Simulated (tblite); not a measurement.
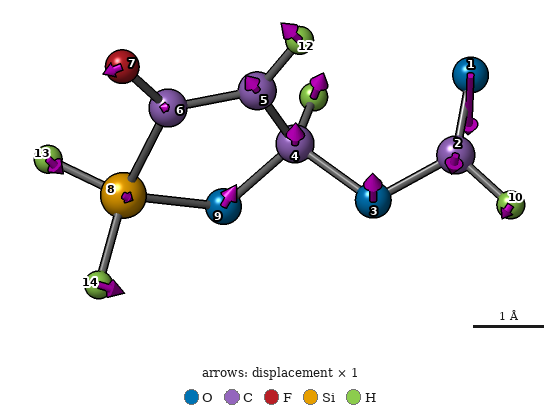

A relaxation of C4H5FO3Si. The starting structure is drawn; purple arrows show the displacements, at their true length. The two geometries are superimposed by the best rigid fit.

The picture is a ball-and-stick view, seen from a free direction.

Level of theory: tblite 0.8.0, GFN2-xTB geometry optimisation, gas phase. 

Question: What did the optimiser do to the structure, and how much energy did it gain?

Answer: The largest move after the best rigid fit is that of an O atom, 1.28 Å. By element the largest moves are O 1.28 Å, H 0.52 Å, C 0.41 Å, F 0.31 Å, Si 0.18 Å. Some distances before and after: C–Si 1.816 → 1.897 Å, C–O 1.462 → 1.387 Å, O–Si 1.686 → 1.645 Å, H–Si 1.490 → 1.454 Å. Bond angles that change, for instance: C–O–Si 110.5° → 116.6°, C–Si–O 95.4° → 89.9°, C–C–H 123.1° → 127.4°. Among other motions, torsion angles change about C–O by about 55°. The energy falls by 8.09 kcal/mol in 121 geometry steps. The run took 0.82 s on 1 thread of Arm Neoverse V1, on a shared host.
